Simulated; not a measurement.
**Single-point calculation of I**

System: I (Im-3m, 1 atom in the cell).
Method: DFT, PBE, all-electron LAPW, no spin polarisation.

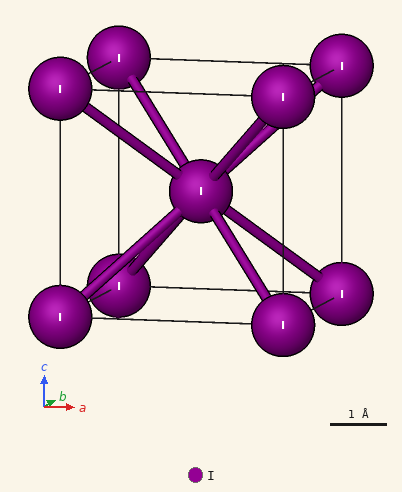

Fig. 1: The input geometry (ball-and-stick view of the cell 2 times as large as that of the calculation, set on its symmetry axes, seen slightly off an axis). Near neighbours in the crystal (not all of them lie inside the picture): I has 8 I at 3.61 Å.

Summary:

| quantity | value |
| --- | --- |
| outcome | converged |
| space group (tolerance 0.01 Å) | Im-3m (229) |
| electrons in bands (core shells apart) | 25 |
| free energy | −193641.4532 eV |
| Fermi energy | 8.764 eV |
| pressure | 0.00 GPa |
| largest force (length of the vector) | under 0.001 eV/Å |
| hardware | 1 thread of Arm Neoverse V1, 24 GiB of memory available, shared host |
| wall time | 6.8 s |
| peak memory | 0.24 GiB |

Notes:

Settings chosen away from the usual ones: hamiltonian.xc = "pbe". The cell holds an odd number of electrons but the run has no spin polarisation, so it comes out as a metal.

Input:
```yaml
crystal:
  lattice:
    - [-2.0829554915, 2.0829554915, 2.0829554915]
    - [2.0829554915, -2.0829554915, 2.0829554915]
    - [2.0829554915, 2.0829554915, -2.0829554915]
  atoms:
    - { symbol: I, position: [0.0, 0.0, 0.0] }
kpoints:
  mp_grid: { grid: [13, 13, 13] }
  band_path:
    path:
      - [0.0, 0.0, 0.0]
      - [0.5, -0.5, 0.5]
      - [0.0, 0.0, 0.5]
      - [0.0, 0.0, 0.0]
      - [0.25, 0.25, 0.25]
      - [0.5, -0.5, 0.5]
      - [0.25, 0.25, 0.25]
      - [0.0, 0.0, 0.5]
    npoints: 14
scf:
  occupations: { method: fermi_dirac, width: 0.1 }
hamiltonian:
  xc: pbe
  pseudopotentials: { kind: all_electron, lapw: { basis_error: 0.001 } }
output:
  forces: true
  stress: true
  eigenvalues: true
  populations: true
```

Launch command:
```bash
dft run input.yaml --threads 1 --pin off --max-ram 2048MiB --backend cpu --events-out ev --progress --plain --runs-dir out
```

What the program printed:
```
I: projections on atomic orbitals take those of the free atom 1s2 2s2 2p6 3s2 3p6 3d10 4s2 4p6 4d10 5s2 5p5, of charge +0.00 (hamiltonian.pseudopotentials.projection_atoms)
LAPW: plane waves up to 5.483 Å⁻¹, error target 1.0e-3 eV per atom; small_component_spin mean_spin; I in spheres of 1.804 Å, 25 of its electrons in bands, Dirac shells [] (how accurate: hamiltonian.pseudopotentials.lapw.basis_error, Limitations)
Engine: dft, aarch64-unknown-linux-gnu
Pseudopotentials: kind: all_electron
Pseudopotential: I, LAPW, valence charge 25, lapw/all_electron/scalar/gaussian/I, Koelling and Harmon's equation, gaussian nucleus
Functional definition: PBE
  parameter kappa = 0.804
  parameter beta = 0.06672455060314922
  exchange = pbe_x(kappa = kappa, mu = beta*pi^2/3)
  correlation = pbe_c(beta = beta)
Crystal: 1 atoms, lattice volume = 36.149 Å³
Basis set: ecut = 114.56018521568377 eV, 87 PW (Γ), exchange–correlation at level 2
Bands: 17, of which v1, the nominal top of the filled ones, is band 13 counted from 1 (12 counted from 0)
Symmetry: 48 space group operations
Space group: Im-3m (ITA 229), of the structure as read, at distance tolerance 3.3e-5 Å
k-points: 84 of 2197
Non-local potential: I, projectors of the file, none
Initial density: superposition of atomic densities (chi_scale 0.1, normalization cell)
Initial wavefunctions: plane waves of lowest kinetic energy (no species holds an atomic orbital)
Functional: x = pbe(κ = 0.804, μ = 0.2195149727645171), c = pbe(β = 0.06672455060314922)
iter 1 solved again at ethr=6.63e-6 eV; its pass at ethr=1.00e-1 eV (dr2=1.66e-3 eV) is discarded
SCF iter   1: F=—  HF=-193641.452411 eV  |F-HF|=—  |Δ(HF+E_count)|=         —  Δρ=2.62e-3  dr2=1.66e-3  ethr=6.63e-6  ⟨swp⟩=4.2  Hψ=10046  notcnv=0
preconditioner: auto → Kerker (q_TF=auto, 2.566 Å⁻¹)  [metal: Δε(μ)=0.013 eV  Ē_g=13.228 eV  σ=0.100 eV  W_gap=0.03  n_scr=12 (ndim 8)  ℏωp=16.3 eV  f_vac=0.001  D(μ)=1.86/eV (n_scr^D=18)]
SCF iter   2: F=—  HF=-193641.452127 eV  |F-HF|=—  |Δ(HF+E_count)|=   2.83e-4  Δρ=1.73e-3  dr2=8.04e-4  ethr=6.63e-6  ⟨swp⟩=2.0  Hψ=4384  notcnv=0
SCF iter   3: F=—  HF=-193641.452871 eV  |F-HF|=—  |Δ(HF+E_count)|=   7.44e-4  Δρ=8.08e-4  dr2=2.01e-4  ethr=3.22e-6  ⟨swp⟩=2.1  Hψ=4398  notcnv=0
SCF iter   4: F=—  HF=-193641.453116 eV  |F-HF|=—  |Δ(HF+E_count)|=         —  Δρ=3.30e-4  dr2=3.72e-5  ethr=8.04e-7  ⟨swp⟩=2.9  Hψ=4512  notcnv=0
the basis was enlarged: its passes take 319.6 KiB over the memory plan, 1 of 1 planned eigensolver slots
iter 5 solved again at ethr=4.21e-9 eV; its pass at ethr=1.49e-7 eV (dr2=1.05e-6 eV) is discarded
SCF iter   5: F=—  HF=-193641.453196 eV  |F-HF|=—  |Δ(HF+E_count)|=   8.05e-5  Δρ=5.83e-5  dr2=1.05e-6  ethr=4.21e-9  ⟨swp⟩=2.0  Hψ=7504  notcnv=0
SCF iter   6: F=-193641.453199 eV  HF=-193641.453199 eV  |F-HF|=1.39e-7  |Δ(HF+E_count)|=   2.58e-6  Δρ=1.29e-5  dr2=3.65e-8  ethr=4.20e-9  ⟨swp⟩=3.0  Hψ=4643  notcnv=0
SCF 1 converged in 6 iterations: F = -193641.453199 eV  dr2 = 3.65e-8
NSCF: frozen V_eff on 99 k-points
SCF converged after 6 iterations
Free energy (F): -193641.453199 eV
Harris-Foulkes:  -193641.453199 eV  (|F-HF|=1.39e-7)
Internal energy: -193641.394787 eV  (E = F + TS)
E sigma→0 (E₀):  -193641.423993 eV
Entropy (-TS):   -0.058411 eV (-58.411 meV/atom)
Fermi energy:    8.764131 eV
--- Per-component energies (eV) ---
  E_band       = -1345.458344
  E_kinetic    = 204943.229116
  E_xc         = -4939.396867
  E_electrostatic = -393645.227036  (all electrons and nuclei)
  E_smearing   = -0.058411  (= −TS)
  E_closure    = 0.000000  (closes the sum)
  E_atoms      = -193640.378522  (free atoms, spherical and without spin; not in F)
  Σ components = -193641.453199   (vs F -193641.453199, Δ=0.00e0)
  Basis errors (estimates in eV, not in F): energy 3.2e-4 per atom: plane waves 3.1e-4 (2.2e-4 summed), levels above the bands 2.1e-46, relativity 2.3e-8, radial functions 7.6e-6, core shells 2.1e-13; eigenvalues (radial functions only) 1.5e-4; not estimated: angular momenta, meshes, grids; target (lapw.basis_error) 1.0e-3; muffin-tin radii I 1.804 Å
--- Forces (eV/Å), atoms counted from 1 ---
  atom   1  I     -0.00000000     0.00000000     0.00000000
  max |Σ_I F_I| component: 2.55e-31 eV/Å
--- Stress (GPa, compression-positive) ---
        0.003447       0.000000       0.000000
        0.000000       0.003447      -0.000000
        0.000000      -0.000000       0.003447
  P = ⅓ Tr σ = 0.0034 GPa (0.034 kbar)
--- Band table (eV; the first three rows and the last of 84) ---
  k-point 0: bands = ["-166.2837", "-113.2729", "-113.2729", "-113.2729", "-36.0566", "-36.0566", "-36.0566", "-36.0548", "-36.0548", "-4.5883", "9.5572", "9.5572", "9.5572", "15.6383", "18.6717", "18.6717", "18.6717"]
  k-point 1: bands = ["-166.2837", "-113.2729", "-113.2729", "-113.2729", "-36.0566", "-36.0564", "-36.0561", "-36.0548", "-36.0548", "-4.5256", "9.1160", "9.4370", "9.5402", "16.0190", "18.3239", "18.4609", "18.9739"]
  k-point 2: bands = ["-166.2837", "-113.2729", "-113.2729", "-113.2729", "-36.0567", "-36.0559", "-36.0550", "-36.0549", "-36.0549", "-4.3439", "8.0945", "9.1302", "9.4924", "16.4340", "17.6676", "18.2658", "19.8244"]
  k-point 83: bands = ["-166.2837", "-113.2729", "-113.2729", "-113.2729", "-36.0580", "-36.0580", "-36.0497", "-36.0497", "-36.0497", "-2.3037", "6.1501", "6.2328", "6.2328", "13.3470", "13.5099", "23.9746", "23.9746"]
--- Löwdin populations: 1 site ---
  site symbol       q [e]
     0      I     52.9681
  spilling = 0.000601 (of n_electrons = 53.000000)
```
